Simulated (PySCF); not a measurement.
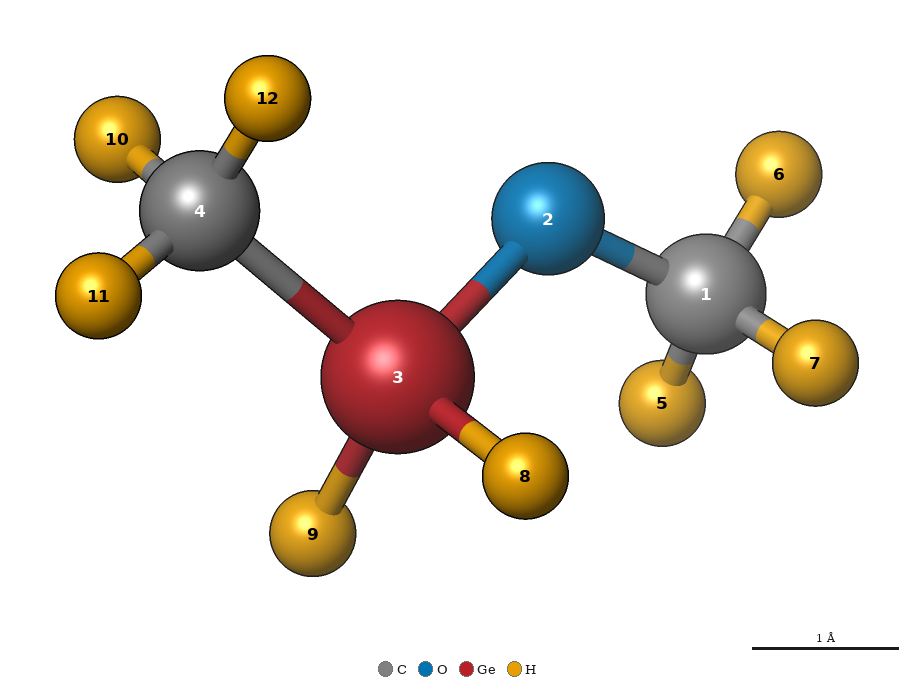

The atoms are numbered. Computed geometry: PBE0-D3(BJ)/def2-SVP optimisation. No frequency run is at hand to confirm it as a minimum.

Estimate the angles O2–C1–H5, O2–C1–H6, O2–C1–H7, C1–O2–Ge3, O2–Ge3–C4, O2–Ge3–H8, O2–Ge3–H9, C4–Ge3–H8, C4–Ge3–H9, Ge3–C4–H10, Ge3–C4–H11, Ge3–C4–H12.

```json
{"angle": "O2–C1–H5", "degrees": "112.7"}
{"angle": "O2–C1–H6", "degrees": "108.8"}
{"angle": "O2–C1–H7", "degrees": "112.7"}
{"angle": "C1–O2–Ge3", "degrees": "119.9"}
{"angle": "O2–Ge3–C4", "degrees": "105.1"}
{"angle": "O2–Ge3–H8", "degrees": "108.3"}
{"angle": "O2–Ge3–H9", "degrees": "108.3"}
{"angle": "C4–Ge3–H8", "degrees": "112.8"}
{"angle": "C4–Ge3–H9", "degrees": "112.7"}
{"angle": "Ge3–C4–H10", "degrees": "109.8"}
{"angle": "Ge3–C4–H11", "degrees": "110.6"}
{"angle": "Ge3–C4–H12", "degrees": "109.9"}
```

The PBE0-D3(BJ)/def2-SVP geometry optimisation behind this (12 atoms in its input) took 23 s (wall time) on one thread (processor not recorded).
